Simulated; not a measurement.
# Al3GaSb4: field-gradient calculation

Al3GaSb4 (P-43m, 8 atoms in the cell), computed with DFT LDA, scalar-relativistic, plane waves, PAW, no spin polarisation.

It belongs to a series of runs on one base structure; here: field gradients and polarisation. Figures and captions count atoms from 1; the log counts them from 0 in places.

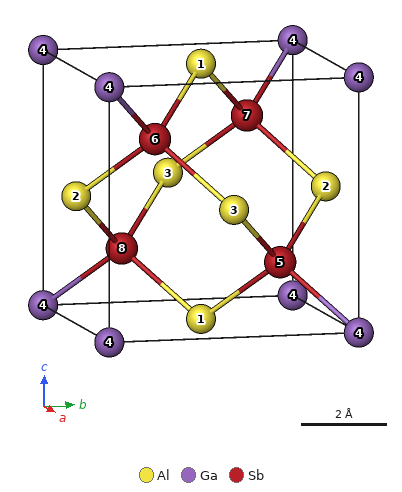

The input geometry (ball-and-stick view of the cell of the calculation, seen slightly off an axis; atoms are numbered from 1 in the order of the input). An atom can appear more than once, as a periodic image. Near neighbours in the periodic cell (some may lie outside the picture): Al has 4 Sb at 2.64 Å; Ga has 4 Sb at 2.63 Å; Sb has 3 Al at 2.64 Å and 1 Ga at 2.63 Å.

The input:
```yaml
crystal:
  lattice:
    - [6.0936889456, 0.0, 0.0]
    - [0.0, 6.0936889456, 0.0]
    - [0.0, 0.0, 6.0936889456]
  atoms:
    - { symbol: Al, position: [0.5, 0.5, 0.0] }
    - { symbol: Al, position: [0.5, 0.0, 0.5] }
    - { symbol: Al, position: [0.0, 0.5, 0.5] }
    - { symbol: Ga, position: [0.0, 0.0, 0.0] }
    - { symbol: Sb, position: [0.7508692135, 0.7508692135, 0.2491307865] }
    - { symbol: Sb, position: [0.7508692135, 0.2491307865, 0.7508692135] }
    - { symbol: Sb, position: [0.2491307865, 0.7508692135, 0.7508692135] }
    - { symbol: Sb, position: [0.2491307865, 0.2491307865, 0.2491307865] }
basis:
  ecutwfc: 420
kpoints:
  mp_grid: { grid: [6, 6, 6] }
hamiltonian:
  xc: lda
scf:
  occupations: { method: fixed }
output:
  forces: true
  stress: true
  eigenvalues: true
  efg: {}
  polarization: {}
checkpoint:
  read: start.run
  write: ck
  compress: false
  write_wavefunctions: false
  write_every: 100000
```

Run on 4 threads of Arm Neoverse V1, 24 GiB of memory available, shared host.

Run as:
```bash
dft run input.yaml --threads 4 --pin off --max-ram 12288MiB --backend cpu --events-out ev --progress --plain --runs-dir out
```

Log:
```
Sb: output.efg is read without spin–orbit coupling, which moves field gradients at and beside such atoms by some per cent and up to a factor of two; PAW files take it under magnetization.noncollinear and magnetization.spin_orbit
Engine: dft, aarch64-unknown-linux-gnu
Pseudopotentials: kind: paw
Pseudopotential: Al, paw, valence charge 3, recommended cutoff 420 eV (normal), Al.paw
Pseudopotential: Ga, paw, valence charge 13, recommended cutoff 420 eV (normal), Ga.paw
Pseudopotential: Sb, paw, valence charge 15, recommended cutoff 420 eV (normal), Sb.paw
Functional definition: SPW92
  exchange = slater_x
  correlation = pw_c
Crystal: 8 atoms, lattice volume = 226.277 Å³
Basis set: ecut = 420 eV, 4385 PW (Γ)
Bands: 50, of which v1, the nominal top of the filled ones, is band 41 counted from 1 (40 counted from 0)
Symmetry: 24 space group operations
Space group: P-43m (ITA 215), of the structure as read, at distance tolerance 6.1e-5 Å
k-points: 20 of 216 (time reversal used)
Non-local potential: Al, projectors of the file, l = 0: 2, l = 1: 2, l = 2: 1
Non-local potential: Ga, projectors of the file, l = 0: 2, l = 1: 2, l = 2: 3, l = 3: 1
Non-local potential: Sb, projectors of the file, l = 0: 2, l = 1: 2, l = 2: 2, l = 3: 2
PAW form: soft (Blöchl's): semilocal exchange-correlation on the pseudo side does not see the compensation charge
PAW frozen core: Al, regenerated for the run's functional, and the local potential with it (the file was generated under x = pbe(κ = 0.804, μ = 0.2195149727645171), c = pbe(β = 0.06672455060314922))
PAW frozen core: Ga, regenerated for the run's functional, and the local potential with it (the file was generated under x = pbe(κ = 0.804, μ = 0.2195149727645171), c = pbe(β = 0.06672455060314922))
PAW frozen core: Sb, regenerated for the run's functional, and the local potential with it (the file was generated under x = pbe(κ = 0.804, μ = 0.2195149727645171), c = pbe(β = 0.06672455060314922))
PAW one-centre angular grid: Al, 110 points (default); XC on 64 Gauss nodes
PAW one-centre angular grid: Ga, 590 points (default); XC on 64 Gauss nodes
PAW one-centre angular grid: Sb, 590 points (default); XC on 64 Gauss nodes
Initial density: read from a saved state, or passed on in memory by an earlier SCF of this step, an earlier step, the calling program or the single point that the run made first
Stability of the state it starts from, as read at its close in the unpolarized treatment: not read negative (Ritz values of 1 − χ₀K, real part plus size of imaginary part, from 1.0 to 1.0, by its mixing steps under the symmetry group of the SCF that read it)
Initial wavefunctions: pseudopotential atomic-orbital guess
Functional: x = slater, c = lda
iter 1 solved again at ethr=5.23e-7 eV; its pass at ethr=3.10e-3 eV (dr2=4.29e-4 eV) is discarded
SCF iter   1: F=—  HF=-30590.016904 eV  |F-HF|=—  |Δ(HF+E_count)|=         —  Δρ=1.45e-6  dr2=6.68e-9  ethr=5.23e-7  ⟨swp⟩=3.0  Hψ=5815  notcnv=0  defer=128
eigensolver tolerance schedule: the retry pair's looser diagonalisation over-reported the residual by 64270.32 of it (diagonalisation noise at an unbounded share of the residual, at the tolerance the schedule requests for it); recorded, not acted on — ethr = c·dr2/N_el stays at c = 1.0e-1
preconditioner: auto → Resta (q_TF=auto, 2.304 Å⁻¹)  ε∞=3.5  [insulator: Δε(μ)=0.432 eV  Ē_g=10.050 eV  n_scr=32 (ndim 8)  ℏωp=16.0 eV  f_vac=0.015  ε∞_Penn≈3.5]
SCF iter   2: F=—  HF=-30590.016888 eV  |F-HF|=—  |Δ(HF+E_count)|=   1.57e-5  Δρ=8.16e-7  dr2=2.55e-9  ethr=8.14e-12  ⟨swp⟩=14.2  Hψ=5620  notcnv=0
SCF iter   3: F=-30590.016888 eV  HF=-30590.016888 eV  |F-HF|=7.75e-10  |Δ(HF+E_count)|=  6.37e-10  Δρ=5.24e-7  dr2=9.66e-10  ethr=3.11e-12  ⟨swp⟩=2.0  Hψ=2370  notcnv=0
SCF 1 converged in 3 iterations: F = -30590.016888 eV  dr2 = 9.66e-10
  greatest PAW one-centre occupation: 0.998 electrons in one spin orbital (limit 2), on the Sb atom at site 5 (counted from 0), in its partial waves of l = 2
NSCF: frozen V_eff on 23 k-points
SCF converged after 3 iterations
Free energy (F): -30590.016888 eV
Harris-Foulkes:  -30590.016888 eV  (|F-HF|=7.75e-10)
Internal energy: -30590.016888 eV  (E = F + TS)
E sigma→0 (E₀):  -30590.016888 eV
Fermi energy:    6.536207 eV
--- Per-component energies (eV) ---
  E_band       = -890.204726
  E_kinetic    = 1020.848789
  E_local      = -10123.017901  (includes V_loc(G=0)·N_el)
  E_nonlocal   = 1930.548958
  E_hartree    = 4617.745479
  E_xc         = -737.208789
  E_vxc        = -534.667306  (∫ρ·V_xc dr)
  E_paw        = -20955.886942  (= ΣΔE_a)
  E_vpaw       = -2419.409810  (= ΣTr[D̂ρ^β])
  E_aug_tail   = -0.000147  (compensation charges beyond the density's cutoff)
  E_ewald      = -6347.177259
  E_core_change = 4.130924  (= ΣΔE_core)
  E_smearing   = -0.000000  (= −TS)
  E_closure    = 0.000000  (closes the sum)
  Σ components = -30590.016888   (vs F -30590.016888, Δ=0.00e0)
--- Forces (eV/Å), atoms counted from 1 ---
  atom   1  Al    -0.00000000     0.00000000    -0.00000000
  atom   2  Al    -0.00000000     0.00000000    -0.00000000
  atom   3  Al    -0.00000000     0.00000000    -0.00000000
  atom   4  Ga    -0.00000000     0.00000000    -0.00000000
  atom   5  Sb     0.00059243     0.00059243    -0.00059243
  atom   6  Sb     0.00059243    -0.00059243     0.00059243
  atom   7  Sb    -0.00059243     0.00059243     0.00059243
  atom   8  Sb    -0.00059243    -0.00059243    -0.00059243
  max |Σ_I F_I| component: 9.25e-17 eV/Å
--- Stress (GPa, compression-positive) ---
       -0.001488      -0.000000      -0.000000
       -0.000000      -0.001488      -0.000000
        0.000000      -0.000000      -0.001488
  P = ⅓ Tr σ = -0.0015 GPa (-0.015 kbar)
--- PAW observables at the nuclei: V_zz in 10²¹ V/m², potentials from the cell's mean, atoms counted from 1 ---
  atom   1  Al V_zz =    +0.007067   η = 0.0000   by run symmetry: allowed
            electrostatic potential = -1228.744446 V   contact ρ = none
  atom   2  Al V_zz =    +0.007067   η = 0.0000   by run symmetry: allowed
            electrostatic potential = -1228.744446 V   contact ρ = none
  atom   3  Al V_zz =    +0.007067   η = 0.0000   by run symmetry: allowed
            electrostatic potential = -1228.744446 V   contact ρ = none
  atom   4  Ga V_zz =    +0.000000   η = 0.0000   by run symmetry: forbidden
            electrostatic potential = -4130.082751 V   contact ρ = none
  atom   5  Sb V_zz =    +6.781971   η = 0.0000   by run symmetry: allowed
            electrostatic potential = -8406.651691 V   contact ρ = none
  atom   6  Sb V_zz =    +6.781971   η = 0.0000   by run symmetry: allowed
            electrostatic potential = -8406.651691 V   contact ρ = none
  atom   7  Sb V_zz =    +6.781971   η = 0.0000   by run symmetry: allowed
            electrostatic potential = -8406.651691 V   contact ρ = none
  atom   8  Sb V_zz =    +6.781971   η = 0.0000   by run symmetry: allowed
            electrostatic potential = -8406.651691 V   contact ρ = none
--- Band table (eV; the first three rows and the last of 20) ---
  k-point 0: bands = ["-21.7369", "-21.7301", "-21.7301", "-21.7301", "-21.7234", "-21.7234", "-21.7182", "-21.7182", "-21.7182", "-21.7142", "-21.7142", "-21.7142", "-21.6976", "-21.6976", "-21.6976", "-21.6965", "-21.6965", "-21.6926", "-21.6926", "-21.6926", "-8.3837", "-8.3837", "-8.3837", "-8.3368", "-8.3368", "-4.5540", "-2.4047", "-2.4047", "-2.4047", "0.0936", "0.9009", "0.9009", "4.1975", "4.1975", "4.1975", "4.2207", "4.2207", "4.2207", "6.5362", "6.5362", "6.5362", "7.2019", "7.6736", "7.6736", "7.6736", "7.9457", "7.9457", "7.9780", "9.5881", "9.5881"]
  k-point 1: bands = ["-21.7364", "-21.7305", "-21.7300", "-21.7300", "-21.7230", "-21.7228", "-21.7186", "-21.7181", "-21.7181", "-21.7148", "-21.7145", "-21.7145", "-21.6976", "-21.6974", "-21.6974", "-21.6966", "-21.6963", "-21.6929", "-21.6929", "-21.6929", "-8.3838", "-8.3838", "-8.3838", "-8.3368", "-8.3367", "-4.4650", "-2.6765", "-2.3962", "-2.3962", "0.2379", "0.9529", "1.1933", "3.9343", "3.9776", "4.0366", "4.0366", "4.3075", "4.3075", "5.6196", "6.2388", "6.2388", "7.4983", "7.9510", "8.1255", "8.1255", "8.2773", "8.4294", "8.7028", "9.3380", "10.0107"]
  k-point 2: bands = ["-21.7352", "-21.7316", "-21.7297", "-21.7297", "-21.7222", "-21.7211", "-21.7195", "-21.7179", "-21.7179", "-21.7164", "-21.7150", "-21.7150", "-21.6974", "-21.6968", "-21.6968", "-21.6968", "-21.6956", "-21.6936", "-21.6935", "-21.6935", "-8.3840", "-8.3840", "-8.3840", "-8.3368", "-8.3365", "-4.2043", "-3.2217", "-2.3789", "-2.3789", "0.4210", "1.0711", "2.0097", "3.4993", "3.5538", "3.7554", "3.7554", "4.3580", "4.5930", "4.5930", "5.6416", "5.6416", "7.6969", "8.5624", "8.7241", "9.2498", "9.2498", "9.3357", "9.6008", "9.8017", "10.9652"]
  k-point 19: bands = ["-21.7330", "-21.7309", "-21.7309", "-21.7309", "-21.7201", "-21.7201", "-21.7201", "-21.7197", "-21.7197", "-21.7157", "-21.7157", "-21.7157", "-21.6971", "-21.6971", "-21.6971", "-21.6949", "-21.6949", "-21.6949", "-21.6933", "-21.6933", "-8.3850", "-8.3850", "-8.3850", "-8.3361", "-8.3361", "-3.2569", "-3.0066", "-3.0066", "-3.0066", "0.3312", "0.9366", "0.9366", "0.9366", "5.5351", "5.5351", "5.5351", "5.5684", "5.5684", "5.5684", "5.5825", "5.5825", "6.9682", "7.8266", "7.8266", "7.8266", "10.2134", "10.2134", "10.2134", "10.2527", "10.2527"]
--- Formal polarisation (Berry phase): one branch of a lattice of values; only differences between neighbouring runs are physical ---
  axis  mesh            electronic          ionic      p = total  spread (rad)  least overlap  resolved gap  δp at fixed H ≤   (phases in cycles; p mod 1; gap in eV; gap and δp judge the states as solved, not the mesh's step, its correction or the SCF's stop)
  b1    6×6×6          -0.00000000    33.00000000    33.00000000      0.130892         0.8340        0.6656           1.4e-5
  b2    6×6×6          -0.00000000    33.00000000    33.00000000      0.130892         0.8340        0.6656           1.4e-5
  b3    6×6×6           0.00000000    33.00000000    33.00000000      0.130892         0.8340        0.6656           1.4e-5
  quantum along a1:   0.02693019 e/Å² =    43.146923 µC/cm²
  quantum along a2:   0.02693019 e/Å² =    43.146923 µC/cm²
  quantum along a3:   0.02693019 e/Å² =    43.146923 µC/cm²
  P = (  0.88869631,   0.88869631,   0.88869631) e/Å² = ( 1423.848461,  1423.848461,  1423.848461) µC/cm²  (mod the quanta)
```

Key numbers:

```tsv
quantity	value
outcome	converged
space group (tolerance 0.01 Å)	P-43m (215)
electrons treated	82
free energy	−30590.0169 eV
Fermi energy	6.536 eV
gap on the k-point mesh	0.43 eV
pressure	0.00 GPa
field gradient V_zz (10²¹ V/m²)	Al 0.0071, Al 0.0071, Al 0.0071, Ga 0.0000, Sb 6.78, Sb 6.78, Sb 6.78, Sb 6.78
largest force (length of the vector)	0.001 eV/Å
wall time	27 s (CPU time 1.7 min)
peak memory	1.2 GiB
```

Remarks:

The program warns: the field gradients leave out spin–orbit coupling.
